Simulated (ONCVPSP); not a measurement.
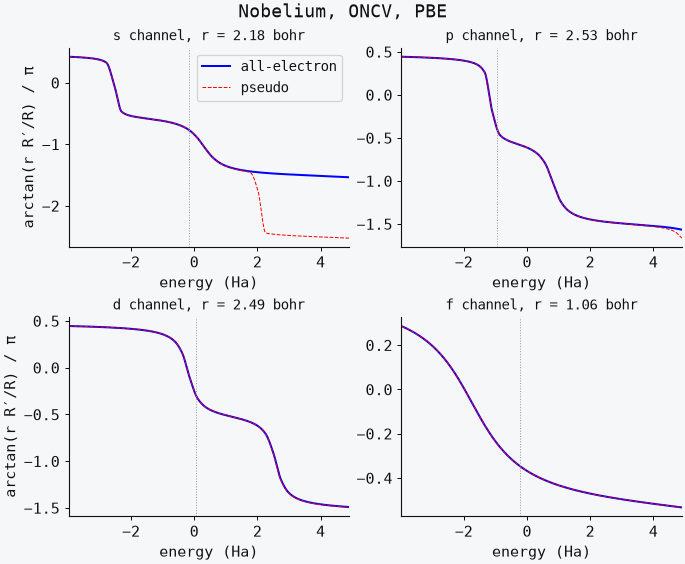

**Figure 1.** Unwrapped phase arctan(r R′/R) in units of π against energy, all-electron (solid) and pseudo (dashed); the pseudo phase is matched to the all-electron one at the reference energy. Here R(r) is the radial function. The dotted line marks the reference energy of the channel.

- First channel to depart above its reference energy: the s channel: its phase error passes 0.05 rad 1.9 Ha above its reference energy, against 5.3 Ha for p.
- Poles, where the radial function vanishes at the test radius: s: all-electron at -2.2 and 3.5 Ha, pseudo at -2.2, 1.9 and 3.8 Ha; p: all-electron at -0.7 and 3.3 Ha, pseudo at -0.7 and 3.2 Ha; d: all-electron at 0.9 Ha, pseudo at 0.9 Ha; f: all-electron at 3.2 Ha, pseudo at 3.2 Ha.
- Range over which the phases agree within 0.05 rad: s: up to about 1.7 Ha; p: up to about 4.4 Ha; d: over the whole range drawn; f: over the whole range drawn. The potential isn't sound: its ghost test gives GHOST(-) flagged for s at -675.3 eV, p at -390.1 eV, d at -123.0 eV; GHOST(+) flagged for s at 53.6 eV (flags above 300 eV left out).

## Run report: No, pseudopotential generation

System: nobelium (No, Z = 102), core [Xe] 4f14 5d10, reference valence 5f14 6s2 6p6 7s2, valence charge 24.
Method: ONCV potential, PBE, scalar-relativistic, made with ONCVPSP 4.0.1.

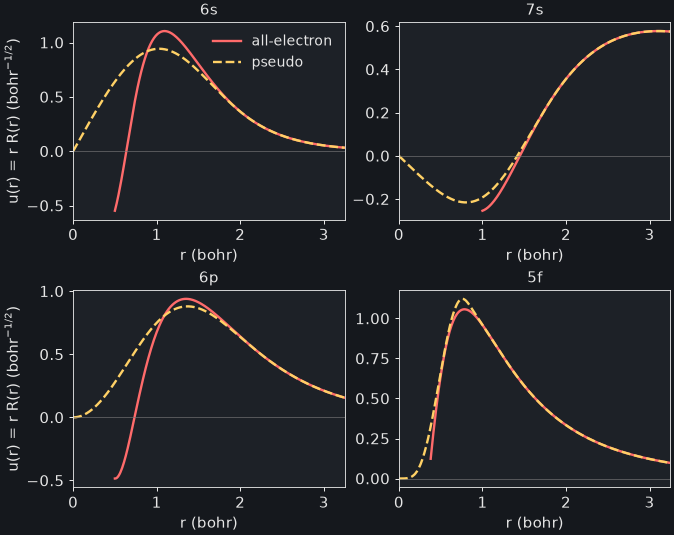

**Figure 2.** Partial waves u(r) = r R(r), all-electron (solid) and pseudo (dashed). The innermost oscillations of some all-electron curves aren't drawn. Reference configuration 5f14 6s2 6p6 7s2.

- Matching radii: 6s at 2.15 bohr; 7s at 2.15 bohr; 6p at 2.50 bohr; 5f at 1.05 bohr. The curves merge smoothly, so the plot gives these only roughly.
- Nodes of the pseudo-waves: 6s has no node; 7s has a node at about 1.4 bohr; 6p has no node; 5f has no node. A node in 7s is expected, since a lower shell of the same l is also in the valence and the two must stay orthogonal.
- Cutoffs needed: 220 Ha (loose) and 256 Ha (tight), as the cutoffs at which the residual kinetic energy of the hardest occupied pseudo-wave falls to 1 and 0.1 mHa per electron.

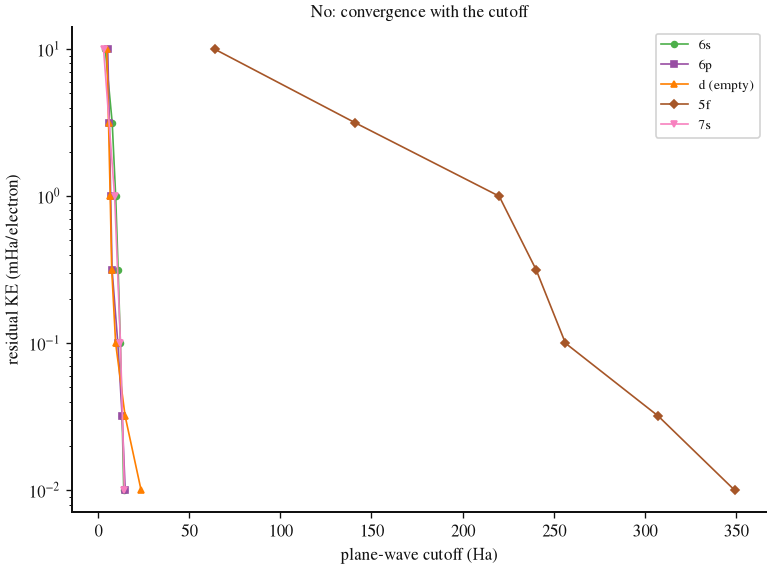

**Figure 3.** Residual kinetic energy of the pseudo-waves (the first of each channel, and further valence shells) beyond the plane-wave cutoff, as the generator prints it.

- Hardest wave at 1 mHa per electron: 5f, with rc = 1.05 bohr and qcut = 10.9 1/bohr. The optimisation minimises, but can't always remove, the kinetic energy above qcut²/2 = 59.4 Ha, and a larger rc would as a rule soften the wave at some cost in transferability.
- Cutoffs for the occupied states: 220 Ha for 1 mHa and 256 Ha for 0.1 mHa per electron. The first is set by 5f.
- Cutoffs for 1 mHa per electron: 5f: 220 Ha; 6s: 9.7 Ha; 7s: 9.1 Ha; 6p: 7.0 Ha; d (empty): 6.7 Ha.

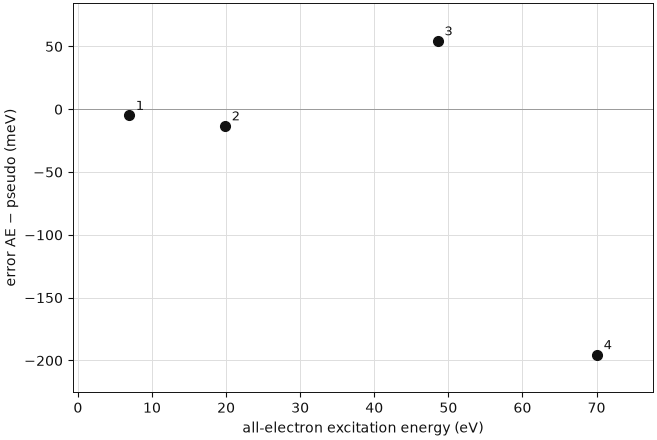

**Figure 4.** Errors, all-electron minus pseudo, of the energies of valence configurations relative to the unpolarised reference 5f14 6s2 6p6 7s2. Points: 1 = 5f14 6s2 6p6 7s1; 2 = 5f14 6s2 6p6 7s0; 3 = 5f13 6s2 6p6 7s0; 4 = 5f14 6s1 6p6 7s2.

- Worst configuration: 5f14 6s1 6p6 7s2 (charge +1): the error is -195 meV on an all-electron energy of +70.03 eV relative to the reference, or 0.28 %.
- Configurations within 10 meV and within 50 meV: 1 and 2 of 4.

These pictures come from the run below.

### Input file
```
# ATOM AND REFERENCE CONFIGURATION
# atsym  z   nc   nv     iexc    psfile
  No 102.00   13    4        4      upf
#
#   n    l    f
    1    0    2.00
    2    0    2.00
    2    1    6.00
    3    0    2.00
    3    1    6.00
    3    2   10.00
    4    0    2.00
    4    1    6.00
    4    2   10.00
    4    3   14.00
    5    0    2.00
    5    1    6.00
    5    2   10.00
    5    3   14.00
    6    0    2.00
    6    1    6.00
    7    0    2.00
#
# PSEUDOPOTENTIAL AND OPTIMIZATION
# lmax
    3
#
#   l,   rc,      ep,       ncon, nbas, qcut
    0    2.15    0.00    3    7    5.60
    1    2.50    0.00    4    9    6.50
    2    2.45    0.21    4    7    3.90
    3    1.05    0.00    4    8   10.90
#
# LOCAL POTENTIAL
# lloc, lpopt,  rc(5),   dvloc0
    4    5    0.75    2.00
#
# VANDERBILT-KLEINMAN-BYLANDER PROJECTORs
# l, nproj, debl
    0    2    0.90
    1    2    1.70
    2    2    0.70
    3    2    1.20
#
# MODEL CORE CHARGE
# icmod, fcfact, rcfact
    2    0.55    0.80
#
# LOG DERIVATIVE ANALYSIS
# epsh1, epsh2, depsh
   -4.00    5.00    0.02
#
# OUTPUT GRID
# rlmax, drl
    6.00    0.01
#
# TEST CONFIGURATIONS
# ncnf
    4
# nvcnf
#   n    l    f
    4
    5    3   14.00
    6    0    2.00
    6    1    6.00
    7    0    1.00
#
    4
    5    3   14.00
    6    0    2.00
    6    1    6.00
    7    0    0.00
#
    4
    5    3   13.00
    6    0    2.00
    6    1    6.00
    7    0    0.00
#
    4
    5    3   14.00
    6    0    1.00
    6    1    6.00
    7    0    2.00
#
```

Command:
```bash
oncvpsp.x < No.dat > No.out
```

### The program's output (extracts)
```
ONCVPSP  (Optimized Norm-Conservinng Vanderbilt PSeudopotential)
scalar-relativistic version 4.0.1

#   n    l    f        energy (Ha)
    1    0    2.00    -5.5298632E+03
    2    0    2.00    -1.0773001E+03
    2    1    6.00    -8.5453939E+02
    3    0    2.00    -2.8046417E+02
    3    1    6.00    -2.2013811E+02
    3    2   10.00    -1.7664558E+02
    4    0    2.00    -7.5447781E+01
    4    1    6.00    -5.5870781E+01
    4    2   10.00    -3.9293112E+01
    4    3   14.00    -2.2744886E+01
    5    0    2.00    -1.7413148E+01
    5    1    6.00    -1.1110612E+01
    5    2   10.00    -5.3839501E+00
    5    3   14.00    -2.1236513E-01
    6    0    2.00    -2.3522091E+00
    6    1    6.00    -9.4089508E-01
    7    0    2.00    -1.5169702E-01

Reference configufation results
  iterations    35
  all-electron total energy (Ha)   -3.65924894D+04

Begin loop to  construct optimized pseudo wave functions
and semi-local pseudopoentials for all angular momenta

Calculating optimized projector #   1

 for l=   0

    Fraction of norm inside rc  0.979851
    Optimizing pswf for qcut=   5.60 a_B^-1,  ecut=  15.69 Ha
    Residual kinetic energy error=  1.89D-06 Ha

    Energy error per electron        Cutoff
         Ha          eV             Ha
         0.01000     0.27211        3.99
         0.00100     0.02721        9.71
         0.00010     0.00272       12.29
         0.00001     0.00027       14.14

Calculating optimized projector #   2

 for l=   0

    Fraction of norm inside rc  0.082355
    Optimizing pswf for qcut=   5.60 a_B^-1,  ecut=  15.69 Ha
    Residual kinetic energy error=  2.95D-06 Ha

    Energy error per electron        Cutoff
         Ha          eV             Ha
         0.01000     0.27211        3.06
         0.00100     0.02721        9.12
         0.00010     0.00272       12.34
         0.00001     0.00027       14.47

   Wellstate for l =  1  n =  8
     eigenvalue =   0.7591
     asymptotic potential =   1.2591
     half-point radius =  5.7766

Calculating optimized projector #   1

 for l=   1

    Fraction of norm inside rc  0.939168
    Optimizing pswf for qcut=   6.50 a_B^-1,  ecut=  21.11 Ha
    Residual kinetic energy error=  4.37D-09 Ha

    Energy error per electron        Cutoff
         Ha          eV             Ha
         0.01000     0.27211        5.35
         0.00100     0.02721        6.96
         0.00010     0.00272       10.88
         0.00001     0.00027       14.93

Calculating optimized projector #   2

 for l=   1

    Fraction of norm inside rc  0.125250
    Optimizing pswf for qcut=   6.50 a_B^-1,  ecut=  21.11 Ha
    Residual kinetic energy error=  4.99D-08 Ha

    Energy error per electron        Cutoff
         Ha          eV             Ha
         0.01000     0.27211        4.73
         0.00100     0.02721        6.93
         0.00010     0.00272       13.26
         0.00001     0.00027       16.36

WARNING wellstate: moderately localized bound state found for n= 6 l=  2
WARNING scattering state with energy  0.05000000
WARNING will be used for the first projector

   Wellstate for l =  2  n =  6
     eigenvalue =   0.0500
     asymptotic potential =   0.5500
     half-point radius =  5.0237

   Wellstate for l =  2  n =  7
     eigenvalue =   0.7500
     asymptotic potential =   1.2500
     half-point radius =  4.6116

Calculating optimized projector #   1

 for l=   2

    Fraction of norm inside rc  0.460014
    Optimizing pswf for qcut=   3.90 a_B^-1,  ecut=   7.62 Ha
    Residual kinetic energy error=  2.71D-04 Ha

    Energy error per electron        Cutoff
         Ha          eV             Ha
         0.01000     0.27211        4.82
         0.00100     0.02721        6.70
         0.00010     0.00272        9.69
         0.00001     0.00027       23.66

Calculating optimized projector #   2

 for l=   2

    Fraction of norm inside rc  0.262535
    Optimizing pswf for qcut=   3.90 a_B^-1,  ecut=   7.62 Ha
    Residual kinetic energy error=  6.72D-04 Ha

    Energy error per electron        Cutoff
         Ha          eV             Ha
         0.01000     0.27211        5.45
         0.00100     0.02721        7.29
         0.00010     0.00272       10.10
         0.00001     0.00027       22.64

   Wellstate for l =  3  n =  6
     eigenvalue =   0.9876
     asymptotic potential =   1.4876
     half-point radius =  3.8985

Calculating optimized projector #   1

 for l=   3

    Fraction of norm inside rc  0.589843
    Optimizing pswf for qcut=  10.88 a_B^-1,  ecut=  59.24 Ha
    Residual kinetic energy error=  1.60D-02 Ha

    Energy error per electron        Cutoff
         Ha          eV             Ha
         0.01000     0.27211       63.99
         0.00100     0.02721      220.03
         0.00010     0.00272      256.41
         0.00001     0.00027      349.24

Calculating optimized projector #   2

 for l=   3

    Fraction of norm inside rc  0.048559
    Optimizing pswf for qcut=  10.88 a_B^-1,  ecut=  59.24 Ha
    Residual kinetic energy error=  2.00D-03 Ha

    Energy error per electron        Cutoff
         Ha          eV             Ha
         0.01000     0.27211       49.95
         0.00100     0.02721       63.27
         0.00010     0.00272      149.97
         0.00001     0.00027      309.10

Construct Vanderbilt / Kleinmman-Bylander projectors

B matrix Hermiticity error, ll=   0
   1   2    2.6464E-04

  Orthonormal projector coefficients  3.0300E+01  1.4777E+00

B matrix Hermiticity error, ll=   1
   1   2   -1.7602E-04

  Orthonormal projector coefficients  1.8477E+01  8.0166E-01

B matrix Hermiticity error, ll=   2
   1   2    5.5081E-05

  Orthonormal projector coefficients  9.9489E+00  5.3000E-01

B matrix Hermiticity error, ll=   3
   1   2    2.3867E-04

  Orthonormal projector coefficients -6.6581E+01  1.6505E+01

Model core correction analysis
  based on d2Exc/dn_idn_j

d2excae - all-electron derivatives

   -1.541097D-02   -1.416452D-02   -1.001556D-02   -1.560337D-03
   -1.416442D-02   -2.135788D-02   -1.636431D-02   -1.095227D-03
   -1.001542D-02   -1.636424D-02   -1.949839D-02   -3.446981D-03
   -1.560025D-03   -1.095000D-03   -3.445881D-03   -2.655850D-02

d2excps - pseudofunction derivatives with no core correction

   -2.533849D-02   -2.156174D-02   -1.365861D-02   -1.962743D-03
   -2.156141D-02   -2.503554D-02   -1.600162D-02   -1.491748D-03
   -1.365853D-02   -1.600134D-02   -1.891200D-02   -3.514861D-03
   -1.962438D-03   -1.491024D-03   -3.513759D-03   -2.660955D-02

rms 2nd derivative error    3.947436E-03

amplitude prefactor, scale prefactor
    8.7434    1.2309

d2excps - pseudofunction derivatives with core correction

   -1.687063D-02   -1.532916D-02   -1.169173D-02   -1.556177D-03
   -1.532913D-02   -1.645352D-02   -1.428383D-02   -9.050605D-04
   -1.169162D-02   -1.428373D-02   -1.829364D-02   -3.410376D-03
   -1.555863D-03   -9.048278D-04   -3.409273D-03   -2.656726D-02

rms 2nd derivative error    1.671431E-03

Pseudoatom total energy -207.557752

Diagnostic tests using Vanderbilt-Kleinman-Bylander pseudopotentials
  1 or more projectors used as specified by nproj input data

   l    rcore       rmatch      e in        delta e   norm test  slope test

   0   2.1536938   2.2190846  -2.3522091   0.0000056   1.0002226   1.0002078
   0   2.1536938   2.2190846  -0.1516970   0.0000038   1.0000433   1.0000073

   1   2.5011139   2.5770532  -0.9408951   0.0000003   1.0001220   1.0001215
   1   2.5011139   2.5770532   0.7591049   0.0000104   1.0001561   1.0001561

   2   2.4566288   2.5312173   0.0500000   0.0000016   1.0000761   1.0000761
   2   2.4566288   2.5312173   0.7500000   0.0000017   1.0001578   1.0001578

   3   1.0505731   1.0824708  -0.2123651   0.0000065   1.0003269   1.0002280
   3   1.0505731   1.0824708   0.9876349  -0.0001029   1.0006678   1.0006678

 Testing for bound ghosts
   n   l    E NL Schr. Eq   E Basis Diag.   E Cutoff

       0                      -24.816882     41.27  WARNING - GHOST(-)
   1   0       -2.352204       -2.352074     41.27
   2   0       -0.151693       -0.128004     41.27

       1                      -14.334556     63.47  WARNING - GHOST(-)
   2   1       -0.940895       -0.940885     63.47

       2                       -4.520506     42.62  WARNING - GHOST(-)
   3   2       -0.009169        0.010829     42.62

   4   3       -0.212359       -0.200547    351.87

 Testing for highly-localized positive-energy ghosts
       l    <radius>/rc     E Basis Diag.   E Cutoff

       0        0.492176        1.969242     41.27  WARNING - GHOST(+)

       3        0.835576       56.628310    351.87  WARNING - GHOST(+)

       3        0.626779      132.978399    351.87  WARNING - GHOST(+)

Test configuration 0

   n   l     f        eae           eps        diff
   1   0  2.0000-5529.86323149
   2   0  2.0000-1077.30011503
   2   1  6.0000 -854.53939301
   3   0  2.0000 -280.46416750
   3   1  6.0000 -220.13810519
   3   2 10.0000 -176.64557692
   4   0  2.0000  -75.44778052
   4   1  6.0000  -55.87078147
   4   2 10.0000  -39.29311161
   4   3 14.0000  -22.74488631
   5   0  2.0000  -17.41314830
   5   1  6.0000  -11.11061221
   5   2 10.0000   -5.38395006
   5   3 14.0000   -0.21236513   -0.21235865    6.48D-06
   6   0  2.0000   -2.35220913   -2.35220351    5.62D-06
   6   1  6.0000   -0.94089508   -0.94089474    3.40D-07
   7   0  2.0000   -0.15169702   -0.15169321    3.81D-06

    Total energies and differences
      AE_ref= -3.65924894D+04  AE_tst= -3.65924894D+04  dif=  0.00D+00
      PS_ref= -2.07557752D+02  PS_tst= -2.07557752D+02  dif= -5.12D-13
      PSP excitation error=  5.12D-13

Test configuration 1

   n   l     f        eae           eps        diff
   1   0  2.0000-5530.12175616
   2   0  2.0000-1077.55776377
   2   1  6.0000 -854.79703823
   3   0  2.0000 -280.72106805
   3   1  6.0000 -220.39499648
   3   2 10.0000 -176.90248328
   4   0  2.0000  -75.70478705
   4   1  6.0000  -56.12780583
   4   2 10.0000  -39.55012795
   4   3 14.0000  -23.00182393
   5   0  2.0000  -17.67026527
   5   1  6.0000  -11.36792549
   5   2 10.0000   -5.64158403
   5   3 14.0000   -0.47051223   -0.47067729   -1.65D-04
   6   0  2.0000   -2.61187850   -2.61163554    2.43D-04
   6   1  6.0000   -1.19970850   -1.19940590    3.03D-04
   7   0  1.0000   -0.35988176   -0.35985775    2.40D-05

    Total energies and differences
      AE_ref= -3.65924894D+04  AE_tst= -3.65922364D+04  dif=  2.53D-01
      PS_ref= -2.07557752D+02  PS_tst= -2.07304559D+02  dif=  2.53D-01
      PSP excitation error= -1.81D-04

Test configuration 2

   n   l     f        eae           eps        diff
   1   0  2.0000-5530.42172799
   2   0  2.0000-1077.85625283
   2   1  6.0000 -855.09551677
   3   0  2.0000 -281.01832212
   3   1  6.0000 -220.69223384
   3   2 10.0000 -177.19974518
   4   0  2.0000  -76.00220232
   4   1  6.0000  -56.42524550
   4   2 10.0000  -39.84755213
   4   3 14.0000  -23.29912068
   5   0  2.0000  -17.96781365
   5   1  6.0000  -11.66576338
   5   2 10.0000   -5.93987723
   5   3 14.0000   -0.76909210   -0.76957506   -4.83D-04
   6   0  2.0000   -2.91265190   -2.91215247    4.99D-04
   6   1  6.0000   -1.49770612   -1.49690263    8.03D-04

    Total energies and differences
      AE_ref= -3.65924894D+04  AE_tst= -3.65917609D+04  dif=  7.29D-01
      PS_ref= -2.07557752D+02  PS_tst= -2.06828713D+02  dif=  7.29D-01
      PSP excitation error= -4.86D-04

Test configuration 3

   n   l     f        eae           eps        diff
   1   0  2.0000-5531.03382061
   2   0  2.0000-1078.47752165
   2   1  6.0000 -855.71653521
   3   0  2.0000 -281.64908262
   3   1  6.0000 -221.32306283
   3   2 10.0000 -177.83035937
   4   0  2.0000  -76.63169731
   4   1  6.0000  -57.05436266
   4   2 10.0000  -40.47668652
   4   3 14.0000  -23.92928669
   5   0  2.0000  -18.59457532
   5   1  6.0000  -12.28864658
   5   2 10.0000   -6.55530777
   5   3 13.0000   -1.34801453   -1.34603772    1.98D-03
   6   0  2.0000   -3.47082994   -3.47852847   -7.70D-03
   6   1  6.0000   -2.00726702   -2.00897740   -1.71D-03

    Total energies and differences
      AE_ref= -3.65924894D+04  AE_tst= -3.65907057D+04  dif=  1.78D+00
      PS_ref= -2.07557752D+02  PS_tst= -2.05776056D+02  dif=  1.78D+00
      PSP excitation error=  2.00D-03

Test configuration 4

   n   l     f        eae           eps        diff
   1   0  2.0000-5530.36523411
   2   0  2.0000-1077.78640599
   2   1  6.0000 -855.02561495
   3   0  2.0000 -280.93835224
   3   1  6.0000 -220.61217245
   3   2 10.0000 -177.11975968
   4   0  2.0000  -75.92416573
   4   1  6.0000  -56.34748532
   4   2 10.0000  -39.76965669
   4   3 14.0000  -23.22012368
   5   0  2.0000  -17.89100102
   5   1  6.0000  -11.59077551
   5   2 10.0000   -5.86543714
   5   3 14.0000   -0.67865810   -0.68650987   -7.85D-03
   6   0  1.0000   -2.81412548   -2.82183264   -7.71D-03
   6   1  6.0000   -1.36744294   -1.36748605   -4.31D-05
   7   0  2.0000   -0.41737640   -0.41738686   -1.05D-05

    Total energies and differences
      AE_ref= -3.65924894D+04  AE_tst= -3.65899159D+04  dif=  2.57D+00
      PS_ref= -2.07557752D+02  PS_tst= -2.04976987D+02  dif=  2.58D+00
      PSP excitation error= -7.18D-03
```

### Results in brief

- outcome: generated, with a ghost state
- cutoffs needed: 220 Ha and 256 Ha (the cutoffs at which the residual kinetic energy of the hardest occupied pseudo-wave falls to 1 and 0.1 mHa per electron)
- ghost test: GHOST(-) flagged for s at -675.3 eV, p at -390.1 eV, d at -123.0 eV; GHOST(+) flagged for s at 53.6 eV (flags above 300 eV left out)
- largest excitation error: -195 meV (all-electron minus pseudo) for 5f14 6s1 6p6 7s2, out of 4 test configurations
- rms error of d²Exc/dni dnj: 3.95 mHa without and 1.67 mHa with the model core
- clearest signs, in the scattering phases, of states that the all-electron atom lacks: s near 2.0 Ha
- range over which the phases arctan(r R′/R) at the test radius agree within 0.05 rad (a looser test near the poles than one of phase shifts): s: up to about 1.7 Ha; p: up to about 4.4 Ha; d: over the whole range computed; f: over the whole range computed
- hardware: 1 CPU thread, shared host
- wall time: 11 s

### Remarks

The potential has a bound ghost state, so it can't be used as it stands. Warnings of the program, in the generation or the tests: wellstate: moderately localized bound state found for n= 6 l= 2.
